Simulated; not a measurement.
# B: the cost of one run

Computed with an electronic-structure code (DFT PBE, scalar-relativistic, plane waves, PAW, unless a step's input says otherwise).

4 further runs of the same task are left out: 4 set aside as unsound or not needed.

**1. Starting point**

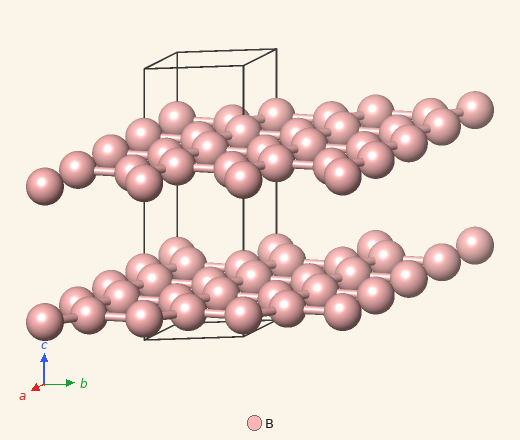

Start, viewed slightly off an axis; boron pink. 4×3×1 cells are drawn. Atoms on the faces are drawn again on the opposite ones.

As a file:

```cif
data_structure
_symmetry_space_group_name_H-M 'P 1'
_symmetry_Int_Tables_number 1
_cell_length_a 2.3370
_cell_length_b 2.3370
_cell_length_c 6.3651
_cell_angle_alpha 90.000
_cell_angle_beta 90.000
_cell_angle_gamma 120.000
_cell_volume 30.11
loop_
_atom_site_label
_atom_site_type_symbol
_atom_site_fract_x
_atom_site_fract_y
_atom_site_fract_z
_atom_site_occupancy
B1 B 0.00000 0.00000 0.25000 1
B2 B 0.00000 0.00000 0.75000 1
B3 B 0.33333 0.66667 0.75000 1
B4 B 0.66667 0.33333 0.25000 1
```

(A quick probe on a coarse mesh, which set the mesh and smearing, is not shown.)

**3. Rough relaxation on the coarse mesh**

The input, input.yaml:

```yaml
crystal:
  lattice:
    - [2.3370407808, 0.0, 0.0]
    - [-1.1685203904, 2.0239366858, 0.0]
    - [0.0, 0.0, 6.3651110696]
  atoms:
    - { symbol: B, position: [0.0, 0.0, 0.25] }
    - { symbol: B, position: [0.0, 0.0, 0.75] }
    - { symbol: B, position: [0.3333333333, 0.6666666667, 0.75] }
    - { symbol: B, position: [0.6666666667, 0.3333333333, 0.25] }
basis:
  ecutwfc: 420
kpoints:
  mp_grid: { grid: [9, 9, 4] }
hamiltonian:
  xc: pbe
scf:
  occupations: { method: gaussian, width: 0.1 }
  lower_state_search: "off"
output:
  forces: true
  stress: true
  eigenvalues: true
relax:
  adjacent_minimum: "off"
  f_tol: 0.04
  max_steps: 70
  cell: { stress_tol: 0.4 }
```

What time and memory should one allow on 1 thread of an Arm CPU, shared host?

About 15 s, with a peak of 0.34 GiB.
